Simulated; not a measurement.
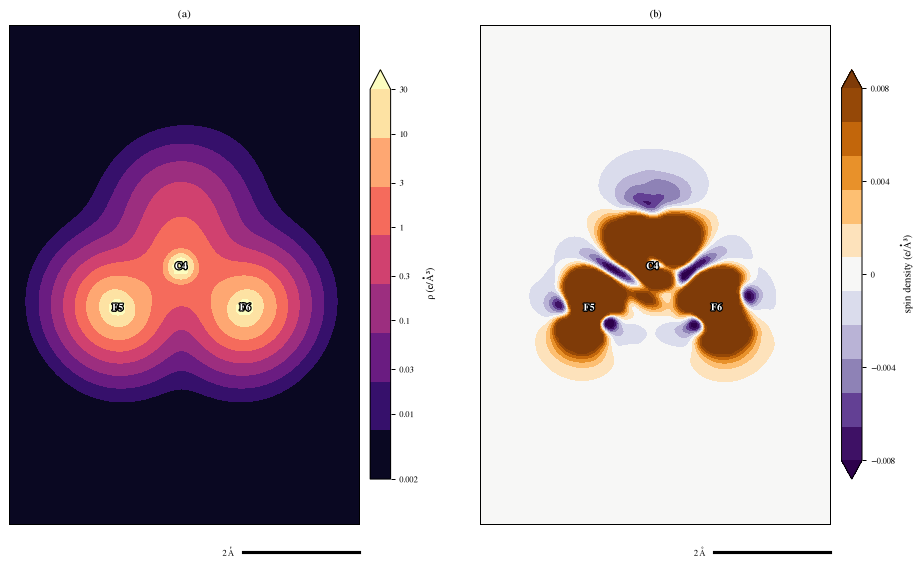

Figure. AlH2···CF3 (AlH2(CF3)) (charge +1, doublet). (a) electron density; (b) spin density on the plane of atoms F5, C4 and F6.

Geometry: PBE-D4/def2-SVP.

These are results of UKS PBE0-D4/def2-TZVP, not measurements.

```xyz
7

Al    0.7145    1.2341   -0.0036
H     2.2081    0.7256   -0.0048
H    -0.4594    2.2865   -0.0689
C    -0.4978   -0.8521    0.0466
F     0.2253   -1.7069    0.7181
F    -0.5187   -1.0697   -1.2531
F    -1.6720   -0.6176    0.5657
```

Q: What does the map show?

A: The section cuts through C and F sites.
C–F (1.31 Å): the density is about 2.6 e/Å³ at the midpoint.
The unpaired spin (1 electron) lies mostly on C4 (about 0.4), Al1 (about 0.2), F6 (about 0.1), F5 (about 0.1) and F7 (about 0.1), in electrons by Hirshfeld's partition.

The PBE0-D4/def2-TZVP single point behind this (7 atoms in its input) took 3.1 s on 4 threads of Intel Xeon Platinum 8259CL. The host was shared with other jobs. The program was a development build.
